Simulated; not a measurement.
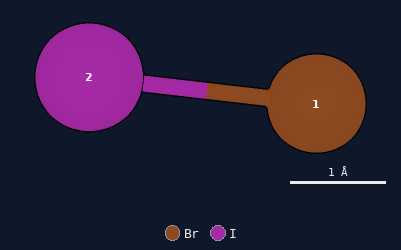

Fig. 1: The starting structure (ball-and-stick view, seen at a tilt; atoms are numbered from 1 in the order of the input). Bond lengths as drawn: Br–I 2.46 Å.

## Geometry relaxation, with input and output: IBr

The run: geometry relaxation of IBr (iodine monobromide). Method and program: HF/STO-3G, RHF.

The geometry comes from this level: PBE0-D4/def2-TZVP. Figures and captions count atoms from 1; the log counts them from 0 in places.

### Input file
```yaml
crystal:
  periodic: [false, false, false]
  atoms:
    - symbol: Br
      position_ang: [0.000000, -0.000000, -0.002890]
    - symbol: I
      position_ang: [-0.000000, 0.000000, 2.460860]
basis:
  gaussian: {orbitals: STO-3G}
hamiltonian: {xc: hf}
relax: {f_tol: 0.002}
output: {orbitals: {seedname: orbitals}}
```

Hardware: 1 thread of Arm Neoverse V1, 24 GiB of memory available, shared host.

Launched with:
```bash
dft run run.yaml --threads 1 --pin off --max-ram 3480MiB --events-out events.jsonl --progress --plain --runs-dir runs
```

### Log
```
The last accepted step is kept in runs//last_step.txt (removed where the run ends without a failure and the disk answers)
Functional definition: HF
  name "HF"
  exchange = exact_x
  correlation = 0
483 factors; integrals over basis functions are off by at most 4.1e-6 eV
mean field evaluation 1: about -255660.7902 eV, gradient 4.7e0 eV
mean field evaluation 2: about -255660.8061 eV, gradient 4.7e0 eV
mean field evaluation 4: about -255660.9414 eV, gradient 3.2e-2 eV
mean field evaluation 8: about -255660.9414 eV, gradient 2.1e-5 eV
mean field -255660.94138670 eV, -9395.3663027511 hartree, gradient 2.1e-5 eV, S^2 0.000000; 0 other end points of the search recorded, 0 dependent functions left out
the calculation of the forces begins
reference -255660.94138670 eV, -9395.3663027511 hartree; 44, 44 occupied and 1, 1 virtual orbitals, 483 factors
relax step   1: F+E_penalty+E_count = -255660.94138670 eV  Δ(F+E_penalty+E_count) = +0.000e0 eV  max|allowed force component| = 5.980e-1 eV/Å  Δτ_max = 0.0000 Å  (18 SCF iters, accepted)
these checks for a lower state are left out or cut short: starts, cluster_reference, orbital_swaps, neighbouring_geometries, increment
483 factors; integrals over basis functions are off by at most 3.8e-6 eV
mean field -255660.91225484 eV, -9395.3652321749 hartree, gradient 5.3e-6 eV, S^2 0.000000; 0 other end points of the search recorded, 0 dependent functions left out
the calculation of the forces begins
reference -255660.91225484 eV, -9395.3652321749 hartree; 44, 44 occupied and 1, 1 virtual orbitals, 483 factors
relax step   2: F+E_penalty+E_count = -255660.91225484 eV  Δ(F+E_penalty+E_count) = +2.913e-2 eV  max|allowed force component| = 1.188e0 eV/Å  Δτ_max = 0.0428 Å  (15 SCF iters, rejected (line search))
these checks for a lower state are left out or cut short: starts, cluster_reference, orbital_swaps, neighbouring_geometries, increment
483 factors; integrals over basis functions are off by at most 4.0e-6 eV
mean field evaluation 16: about -255660.9320 eV, gradient 1.1e0 eV
mean field -255660.94892613 eV, -9395.3665798199 hartree, gradient 3.4e-6 eV, S^2 0.000000; 0 other end points of the search recorded, 0 dependent functions left out
the calculation of the forces begins
reference -255660.94892613 eV, -9395.3665798199 hartree; 44, 44 occupied and 1, 1 virtual orbitals, 483 factors
relax step   3: F+E_penalty+E_count = -255660.94892613 eV  Δ(F+E_penalty+E_count) = -7.539e-3 eV  max|allowed force component| = 5.464e-2 eV/Å  Δτ_max = 0.0142 Å  (17 SCF iters, accepted)
these checks for a lower state are left out or cut short: starts, cluster_reference, orbital_swaps, neighbouring_geometries, increment
483 factors; integrals over basis functions are off by at most 4.0e-6 eV
mean field -255660.94899394 eV, -9395.3665823119 hartree, gradient 3.5e-6 eV, S^2 0.000000; 0 other end points of the search recorded, 0 dependent functions left out
the calculation of the forces begins
reference -255660.94899394 eV, -9395.3665823119 hartree; 44, 44 occupied and 1, 1 virtual orbitals, 483 factors
relax step   4: F+E_penalty+E_count = -255660.94899394 eV  Δ(F+E_penalty+E_count) = -6.781e-5 eV  max|allowed force component| = 1.888e-3 eV/Å  Δτ_max = 0.0012 Å  (17 SCF iters, accepted)
483 factors; integrals over basis functions are off by at most 4.0e-6 eV
mean field evaluation 32: about -255660.9490 eV, gradient 3.5e-6 eV
```

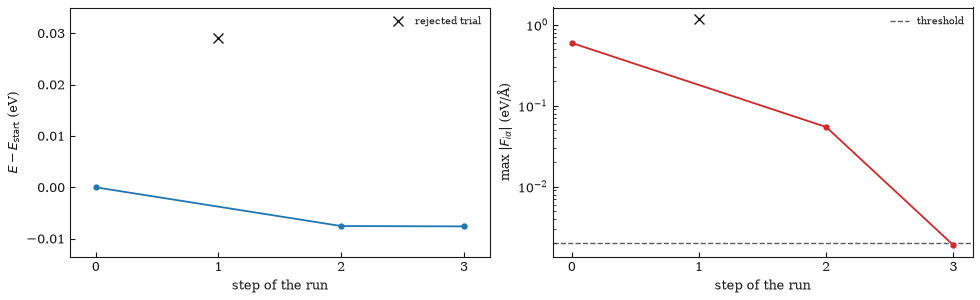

Fig. 2: Progress of the relaxation, step by step (the first geometry is step 0 here and step 1 in the log). The energy falls by 0.008 eV in 3 geometry steps. The largest force component goes from 0.6 to 0.0019 eV/Å. The line search rejected the trial step at point 1 (counted from 0) and went back. The largest moves after the best rigid fit, 0.013 Å, are those of Br1 and I2. Largest moves by element: Br 0.013 Å, I 0.013 Å. Among the contacts that change: Br1–I2 2.464 → 2.490 Å. (Atoms are counted from 1 in the order of the input.)

```
mean field -255660.94899394 eV, -9395.3665823119 hartree, gradient 3.5e-6 eV, S^2 0.000000; 1 other end points of the search recorded, 0 dependent functions left out
the calculation of the forces begins
reference -255660.94899394 eV, -9395.3665823119 hartree; 44, 44 occupied and 1, 1 virtual orbitals, 483 factors
Total energy: -255660.94899394 eV, -9395.3665823119 hartree
Atom 0 at    -0.000000     0.000000    -0.015849 Å, force    -0.000000    -0.000000     0.001888 eV/Å
Atom 1 at     0.000000    -0.000000     2.473819 Å, force     0.000000     0.000000    -0.001888 eV/Å
Dipole moment:    -0.000000     0.000000     0.040887 e Å
```

### Trajectory as extended XYZ (Å, eV, eV/Å), 4 frames, from step=1 to step=4
```
2
Properties=species:S:1:pos:R:3:forces:R:3 step=1 energy=-255660.94139
Br    0.0000    0.0000   -0.0029    0.0000   0.0000  -0.5980
I     0.0000    0.0000    2.4609    0.0000   0.0000   0.5980
2
Properties=species:S:1:pos:R:3:forces:R:3 step=2 energy=-255660.91226 accepted=F
Br    0.0000    0.0000   -0.0456    0.0000   0.0000   1.1885
I     0.0000    0.0000    2.5036    0.0000   0.0000  -1.1885
2
Properties=species:S:1:pos:R:3:forces:R:3 step=3 energy=-255660.94893
Br    0.0000    0.0000   -0.0170    0.0000   0.0000   0.0546
I     0.0000    0.0000    2.4750    0.0000   0.0000  -0.0546
2
Properties=species:S:1:pos:R:3:forces:R:3 step=4 energy=-255660.94899
Br    0.0000    0.0000   -0.0158    0.0000   0.0000   0.0019
I     0.0000    0.0000    2.4738    0.0000   0.0000  -0.0019
```

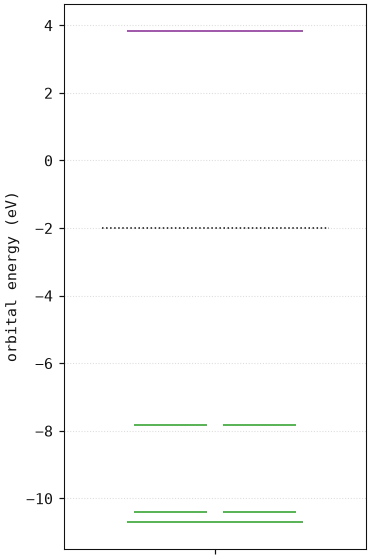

Fig. 3: Orbital energies near the frontier; the dotted line parts filled from empty levels, and levels within 0.02 eV of each other stand side by side. Highest filled −7.82 eV, lowest empty 3.82 eV, 11.64 eV apart.

### Results in brief

| quantity | value |
| --- | --- |
| outcome | converged |
| total energy | −9395.366582 hartree |
| basis functions | 45 |
| largest force | 0.002 eV/Å |
| SCF solution under orbital rotations | stable |
| HOMO | −7.82 eV |
| LUMO | 3.82 eV |
| dipole moment | 0.20 D |
| wall time | 3.3 s |
| peak memory | 0.1 GiB |
